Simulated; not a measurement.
# Ga₂O₃: infrared lines

Ga₂O₃ in the monoclinic space group C2/m, a = 12.134 Å, b = 3.016 Å, c = 5.750 Å and β = 103.7°. The modes were computed with LDA by linear response, at the computed lattice constants. Each line is drawn with a width of 12 cm⁻¹, chosen for the plot; the lines are those of transverse modes, and the longitudinal ones of polar modes lie higher.

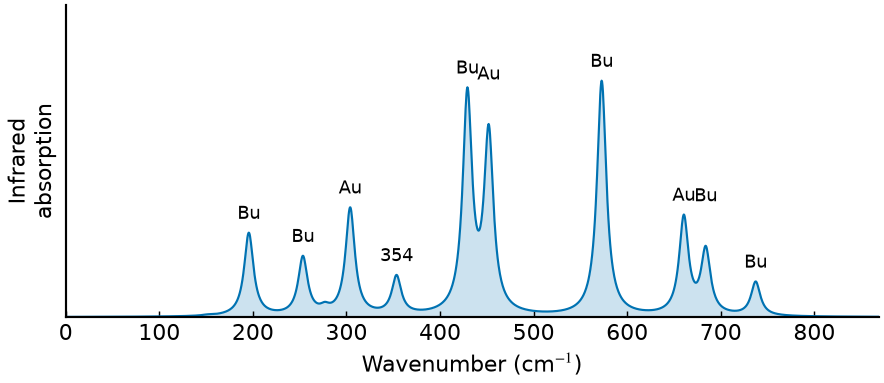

## Questions

1. At which wavenumber is the strongest infrared line?
2. How many lines does the infrared spectrum show, counting those above 3 % of the strongest?

## Answers

1. 572.7 cm⁻¹.
2. Ten, although there are 27 optical modes at the zone centre.

Cost of the run (DFPT phonons, LDA, Ga2O3, 10 atoms, k-mesh 8×8×4, cutoff 420 eV): 6.9 min of wall time on 8 threads of Arm Neoverse V1, shared host.
